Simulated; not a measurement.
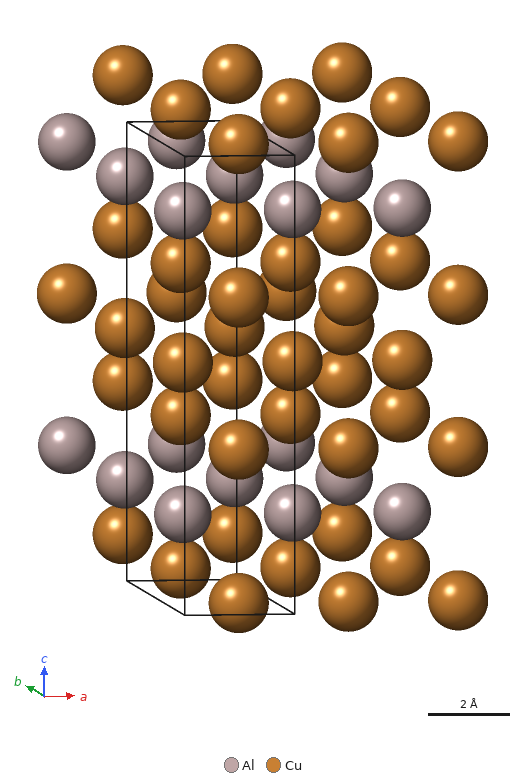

Figure 1. The structure as given in the input (spheres-only view of the cell of the calculation, repeated 3 × 3 × 1, seen at an oblique angle).

# Single-point calculation of AlCu2

The run: single-point calculation of AlCu2 (6 atoms in the cell). Method and program: DFT, PBE, plane waves, PAW, no spin polarisation.

The structure was made by a generator, so it may or may not be a known phase.

Input file
```yaml
crystal:
  lattice:
    - [2.7224965196, 0.0, 0.0]
    - [-1.3612482598, 2.3577511476, 0.0]
    - [0.0, 0.0, 12.249569966]
  atoms:
    - { symbol: Al, position: [0.3333333333, 0.6666666667, 0.830683106] }
    - { symbol: Al, position: [0.3333333333, 0.6666666667, 0.169316894] }
    - { symbol: Cu, position: [0.3333333333, 0.6666666667, 0.5] }
    - { symbol: Cu, position: [0.6666666667, 0.3333333333, 0.0] }
    - { symbol: Cu, position: [0.6666666667, 0.3333333333, 0.3342606434] }
    - { symbol: Cu, position: [0.6666666667, 0.3333333333, 0.6657393566] }
basis:
  ecutwfc: "550 eV"
kpoints:
  mp_grid: { grid: [18, 18, 4] }
hamiltonian:
  xc: pbe
scf:
  occupations: { method: gaussian, width: 0.1 }
  n_extra_bands: 32
output:
  forces: true
  eigenvalues: true
  stress: true
```

Launch command:
```bash
dft run input.yaml --threads 1 --pin off --max-ram 2560MiB --backend cpu --events-out ev --progress --plain --runs-dir out
```

The program's output
```
scf.n_extra_bands = 32 over 41 filled bands (N_el = 82.0): the run solves 73 bands
Engine: dft, x86_64-unknown-linux-gnu
Pseudopotentials: kind: paw
Pseudopotential: Al, paw, valence charge 3, recommended cutoff 420 eV (normal), Al.paw
Pseudopotential: Cu, paw, valence charge 19, recommended cutoff 420 eV (normal), Cu.paw
Functional definition: PBE
  parameter kappa = 0.804
  parameter beta = 0.06672455060314922
  exchange = pbe_x(kappa = kappa, mu = beta*pi^2/3)
  correlation = pbe_c(beta = beta)
Crystal: 6 atoms, lattice volume = 78.630 Å³
Basis set: ecut = 550 eV, 2255 PW (Γ), exchange–correlation on 48×48×192 points (8 copies of the dense FFT grid, shifted against one another)
Bands: 73, of which v1, the nominal top of the filled ones, is band 41 counted from 1 (40 counted from 0)
Symmetry: 12 space group operations
Space group: P-6m2 (ITA 187), of the structure as read, at distance tolerance 4.3e-5 Å
k-points: 111 of 1296 (time reversal used)
Non-local potential: Al, projectors of the file, l = 0: 2, l = 1: 2, l = 2: 1
Non-local potential: Cu, projectors of the file, l = 0: 3, l = 1: 2, l = 2: 3, l = 3: 1
PAW form: soft (Blöchl's): semilocal exchange-correlation on the pseudo side does not see the compensation charge
PAW one-centre angular grid: Al, 110 points (default); XC on 64 Gauss nodes
PAW one-centre angular grid: Cu, 590 points (default); XC on 64 Gauss nodes
Initial density: superposition of atomic densities (neutral atoms: chi_scale 0, normalization atom), corrected by the library's trained network
Initial wavefunctions: pseudopotential atomic-orbital guess
Functional: x = pbe(κ = 0.804, μ = 0.2195149727645171), c = pbe(β = 0.06672455060314922)
SCF iter   1: F=—  HF=-27576.204511 eV  |F-HF|=—  |Δ(HF+E_count)|=         —  Δρ=3.67e-3  dr2=2.57e-2  ethr=1.77e-3  ⟨swp⟩=5.5  Hψ=34250  notcnv=0  defer=2009
preconditioner: auto → Kerker (q_TF=auto, 2.747 Å⁻¹)  [metal: Δε(μ)=0.025 eV  Ē_g=17.010 eV  σ=0.100 eV  W_gap=0.14  n_scr=28 (ndim 8)  ℏωp=29.6 eV  f_vac=0.000  D(μ)=1.38/eV (n_scr^D=6)]
SCF iter   2: F=—  HF=-27576.204134 eV  |F-HF|=—  |Δ(HF+E_count)|=   3.77e-4  Δρ=1.57e-3  dr2=1.08e-2  ethr=3.13e-5  ⟨swp⟩=1.0  Hψ=9324  notcnv=0  defer=2117
SCF iter   3: F=—  HF=-27576.203643 eV  |F-HF|=—  |Δ(HF+E_count)|=   4.92e-4  Δρ=1.35e-3  dr2=4.00e-3  ethr=1.32e-5  ⟨swp⟩=1.0  Hψ=5271  notcnv=0  defer=2117
SCF iter   4: F=—  HF=-27576.203259 eV  |F-HF|=—  |Δ(HF+E_count)|=   3.83e-4  Δρ=3.16e-4  dr2=1.17e-3  ethr=4.88e-6  ⟨swp⟩=1.6  Hψ=5683  notcnv=0  defer=2117
SCF iter   5: F=—  HF=-27576.203194 eV  |F-HF|=—  |Δ(HF+E_count)|=   6.57e-5  Δρ=1.36e-4  dr2=4.59e-5  ethr=1.43e-6  ⟨swp⟩=1.1  Hψ=5288  notcnv=0  defer=2117
SCF iter   6: F=—  HF=-27576.203208 eV  |F-HF|=—  |Δ(HF+E_count)|=   1.46e-5  Δρ=3.77e-5  dr2=3.77e-6  ethr=5.59e-8  ⟨swp⟩=2.2  Hψ=7082  notcnv=0  defer=2117
SCF iter   7: F=—  HF=-27576.203209 eV  |F-HF|=—  |Δ(HF+E_count)|=   3.94e-7  Δρ=5.03e-5  dr2=3.80e-6  ethr=4.59e-9  ⟨swp⟩=2.0  Hψ=9343  notcnv=0  defer=2117
SCF iter   8: F=—  HF=-27576.203208 eV  |F-HF|=—  |Δ(HF+E_count)|=   1.76e-7  Δρ=2.83e-5  dr2=6.16e-7  ethr=4.59e-9  ⟨swp⟩=2.0  Hψ=7440  notcnv=0  defer=2117
SCF iter   9: F=—  HF=-27576.203208 eV  |F-HF|=—  |Δ(HF+E_count)|=   1.22e-7  Δρ=6.04e-6  dr2=1.98e-7  ethr=7.51e-10  ⟨swp⟩=2.0  Hψ=7664  notcnv=0  defer=2117
SCF iter  10: F=-27576.203208 eV  HF=-27576.203208 eV  |F-HF|=5.59e-9  |Δ(HF+E_count)|=   1.72e-8  Δρ=2.02e-6  dr2=6.46e-9  ethr=1.22e-10  ⟨swp⟩=11.4  Hψ=45139  notcnv=0
SCF 1 converged in 10 iterations: F = -27576.203208 eV  dr2 = 6.46e-9
  greatest PAW one-centre occupation: 1.000 electrons in one spin orbital (limit 2), on the Cu atom at site 2 (counted from 0), in its partial waves of l = 0
```

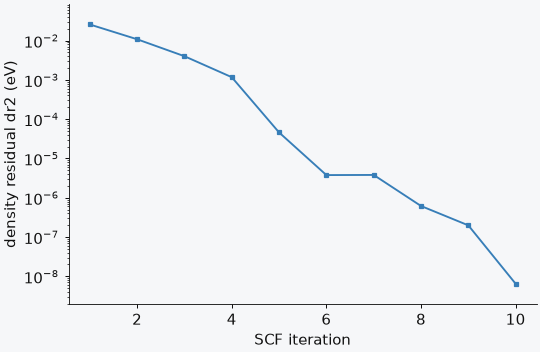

Figure 2. Convergence of the self-consistent field: density residual dr2 against the SCF iteration. The residual falls almost steadily, with no more than small rises.

```
SCF converged after 10 iterations
Free energy (F): -27576.203208 eV
Harris-Foulkes:  -27576.203208 eV  (|F-HF|=5.59e-9)
Internal energy: -27576.196432 eV  (E = F + TS)
E sigma→0 (E₀):  -27576.199820 eV
Entropy (-TS):   -0.006777 eV (-1.129 meV/atom)
Fermi energy:    13.563895 eV
--- Per-component energies (eV) ---
  E_band       = -1652.190640
  E_kinetic    = 1245.991524
  E_local      = -24444.332374  (includes V_loc(G=0)·N_el)
  E_nonlocal   = 1582.425996
  E_hartree    = 11152.327376
  E_xc         = -438.139000
  E_vxc        = -520.725644  (∫ρ·V_xc dr)
  E_paw        = -7589.100595  (= ΣΔE_a)
  E_vpaw       = -1820.200071  (= ΣTr[D̂ρ^β])
  E_aug_tail   = 0.000375  (compensation charges beyond the density's cutoff)
  E_ewald      = -9085.369734
  E_smearing   = -0.006777  (= −TS)
  E_closure    = -0.000000  (closes the sum)
  Σ components = -27576.203208   (vs F -27576.203208, Δ=0.00e0)
--- Forces (eV/Å), atoms counted from 1 ---
  atom   1  Al    -0.00000000     0.00000000     0.00118280
  atom   2  Al    -0.00000000     0.00000000    -0.00118280
  atom   3  Cu    -0.00000000    -0.00000000     0.00000000
  atom   4  Cu    -0.00000000    -0.00000000     0.00000000
  atom   5  Cu     0.00000000    -0.00000000     0.00182819
  atom   6  Cu     0.00000000    -0.00000000    -0.00182819
  max |Σ_I F_I| component: 2.27e-16 eV/Å
--- Stress (GPa, compression-positive) ---
        0.005420       0.000000       0.000000
       -0.000000       0.005420       0.000000
        0.000000       0.000000       0.007785
  P = ⅓ Tr σ = 0.0062 GPa (0.062 kbar)
--- Band table (eV; the first three rows and the last of 111) ---
  k-point 0: bands = ["-99.8358", "-99.3656", "-99.3655", "-98.7924", "-57.3110", "-57.1258", "-57.1258", "-56.8183", "-56.8167", "-56.6717", "-56.6717", "-56.6716", "-56.6716", "-56.1818", "-56.1393", "-56.1393", "2.5475", "3.2949", "5.0824", "7.1578", "7.1939", "8.7782", "9.6789", "10.0234", "10.0234", "10.0635", "10.3757", "10.3757", "10.4131", "10.4131", "10.4430", "10.4430", "10.6440", "10.6440", "10.7958", "10.8081", "10.8081", "11.2641", "11.2641", "11.7122", "11.7122", "11.8416", "14.9069", "19.3737", "21.2257", "26.5098", "26.5098", "27.0082", "27.0082", "27.9229", "27.9528", "27.9528", "28.1259", "28.1534", "28.1534", "30.7270", "30.8925", "31.0110", "31.0110", "31.9088", "32.1890", "32.2942", "32.2942", "32.5281", "33.1177", "33.1177", "33.6022", "33.6022", "33.9510", "34.4448", "34.4448", "35.2267", "35.2267"]
  k-point 1: bands = ["-99.8358", "-99.3656", "-99.3655", "-98.7924", "-57.3110", "-57.1258", "-57.1258", "-56.8183", "-56.8167", "-56.6717", "-56.6717", "-56.6716", "-56.6716", "-56.1818", "-56.1393", "-56.1393", "2.5615", "3.2513", "5.2700", "6.4224", "7.9067", "8.7087", "9.7030", "10.0234", "10.0234", "10.1106", "10.3758", "10.3758", "10.4130", "10.4130", "10.4430", "10.4430", "10.6441", "10.6441", "10.8056", "10.8080", "10.8080", "11.2641", "11.2641", "11.4970", "11.7122", "11.7122", "15.4334", "18.4179", "22.2784", "26.3144", "26.5125", "26.5125", "27.0045", "27.0045", "27.9540", "27.9540", "28.1494", "28.1494", "29.2362", "30.8834", "30.9174", "31.0870", "31.0870", "31.9461", "32.1059", "32.1059", "32.2200", "32.8419", "33.2574", "33.2574", "33.6313", "33.6313", "33.9069", "34.2368", "34.2368", "35.4375", "35.5580"]
  k-point 2: bands = ["-99.8358", "-99.3656", "-99.3655", "-98.7924", "-57.3110", "-57.1258", "-57.1258", "-56.8183", "-56.8167", "-56.6717", "-56.6717", "-56.6716", "-56.6716", "-56.1818", "-56.1393", "-56.1393", "2.5767", "3.2086", "5.7198", "5.7934", "8.4301", "8.4619", "9.7287", "10.0234", "10.0234", "10.1949", "10.3760", "10.3760", "10.4128", "10.4128", "10.4430", "10.4430", "10.6443", "10.6443", "10.8079", "10.8079", "10.8450", "11.1166", "11.2641", "11.2641", "11.7122", "11.7122", "16.1882", "17.4554", "23.4306", "25.0709", "26.5153", "26.5153", "27.0007", "27.0007", "27.9553", "27.9553", "28.1454", "28.1454", "29.5628", "30.8988", "31.0754", "31.1860", "31.1860", "31.9222", "31.9222", "31.9590", "32.2791", "33.4007", "33.4007", "33.6248", "33.6248", "33.6250", "34.0959", "34.0959", "34.2177", "34.2942", "35.4947"]
  k-point 110: bands = ["-99.8319", "-99.3616", "-99.3616", "-98.7885", "-57.3061", "-57.1527", "-57.1525", "-56.8124", "-56.8117", "-56.6993", "-56.6985", "-56.6985", "-56.6983", "-56.1778", "-56.1660", "-56.1658", "9.0996", "9.1306", "9.1549", "9.2457", "9.3348", "9.5185", "9.5436", "9.6482", "9.7040", "9.7116", "9.7914", "9.9553", "9.9913", "10.0208", "10.1781", "10.8990", "11.0722", "11.1766", "11.3526", "11.7499", "12.2335", "12.5592", "12.5936", "13.1694", "13.4368", "14.4190", "15.4703", "16.0769", "16.3724", "16.3884", "16.4981", "17.0372", "18.2033", "19.7797", "19.8631", "20.0951", "20.1404", "20.6500", "24.9783", "25.0196", "25.4858", "25.7374", "25.9355", "26.0783", "31.2008", "32.0550", "32.0923", "32.1573", "33.6948", "34.7390", "35.1180", "35.3873", "35.4998", "35.5510", "36.2813", "40.1357", "40.9668"]
```

Results in brief

```tsv
quantity	value
outcome	converged
space group (tolerance 0.01 Å)	P-6m2 (187)
electrons treated	82
free energy	−27576.2032 eV
Fermi energy	13.564 eV
gap on the k-point mesh	none (metallic)
pressure	0.01 GPa
largest force (length of the vector)	0.002 eV/Å
hardware	1 thread of Intel Xeon (Granite Rapids), 32 GiB of memory available, shared host
wall time	34 s
peak memory	0.94 GiB
```

Notes

Settings chosen away from the usual ones: basis.ecutwfc set to 550 eV (from 420); scf.n_extra_bands set to 32.
